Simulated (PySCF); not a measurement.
# C7H6NS (doublet): what the fields show

```yaml
atoms:
  - { symbol: S, position_ang: [3.1523, 0.1762, 1.3911] }
  - { symbol: C, position_ang: [2.1622, 0.9186, 0.3527] }
  - { symbol: C, position_ang: [1.5025, 0.2401, -0.7945] }
  - { symbol: C, position_ang: [0.0541, 0.0268, -0.4081] }
  - { symbol: C, position_ang: [-0.9297, 0.9387, -0.6868] }
  - { symbol: C, position_ang: [-2.2332, 0.7625, -0.3149] }
  - { symbol: N, position_ang: [-2.5584, -0.3247, 0.3721] }
  - { symbol: C, position_ang: [-1.6475, -1.2261, 0.6689] }
  - { symbol: C, position_ang: [-0.3163, -1.1165, 0.3051] }
  - { symbol: H, position_ang: [1.9007, 1.9609, 0.5082] }
  - { symbol: H, position_ang: [1.5493, 0.8700, -1.6848] }
  - { symbol: H, position_ang: [1.9808, -0.7209, -0.9866] }
  - { symbol: H, position_ang: [-3.0284, 1.4576, -0.5348] }
  - { symbol: H, position_ang: [-2.0020, -2.0801, 1.2306] }
  - { symbol: H, position_ang: [0.4091, -1.8751, 0.5599] }
```

Geometry: GFN2-xTB.

Level of theory: UKS B3LYP, pcH-1 on C H N S, non-relativistic, mean-field spin-orbit, GIAO (PySCF).

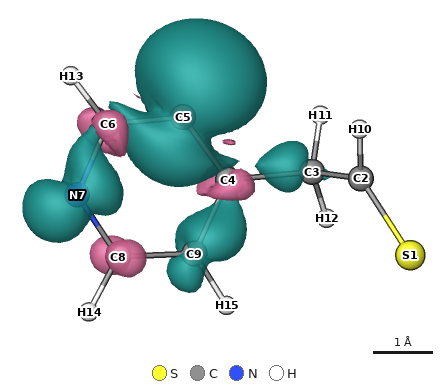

Figure 1. Isosurfaces of the spin density at +0.015 (teal) and −0.015 e/Å³ (pink), seen across its widest extent.

Where is the unpaired spin?

Answer. The unpaired spin (1 electron) lies mostly on C5 (about 0.7) and N7 (about 0.1), in electrons by Hirshfeld's partition.

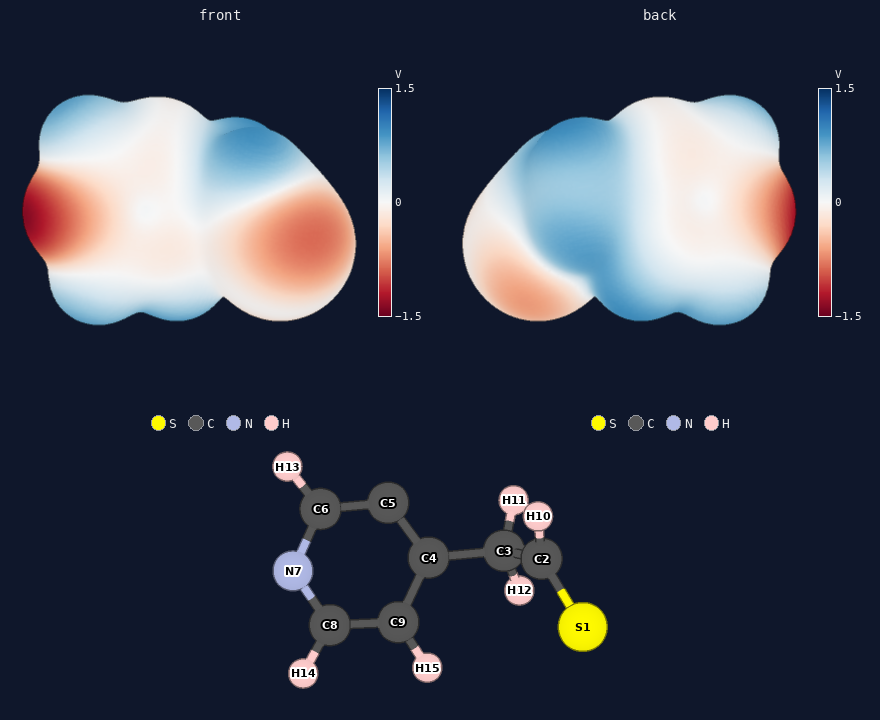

Figure 2. The molecular electrostatic potential painted on the density surface at 0.001 e/bohr³, seen from the front and from behind; red is negative and blue positive. The bare structure is drawn below in the same view.

Which sites attract a positive test charge, and which a negative one?

Answer. A positive charge is drawn to the negative regions and a negative charge to the positive ones. The most negative region (about −1.3 V) lies over N7, the most positive (about +0.9 V) over H10, H11 and H15. N7 is a likely acceptor of a hydrogen bond.

The PySCF run behind this (15 atoms in its input) took 1.8 min (wall time) on one thread of Arm Neoverse V1, with a peak memory of 0.98 GiB. The host was shared with other jobs.
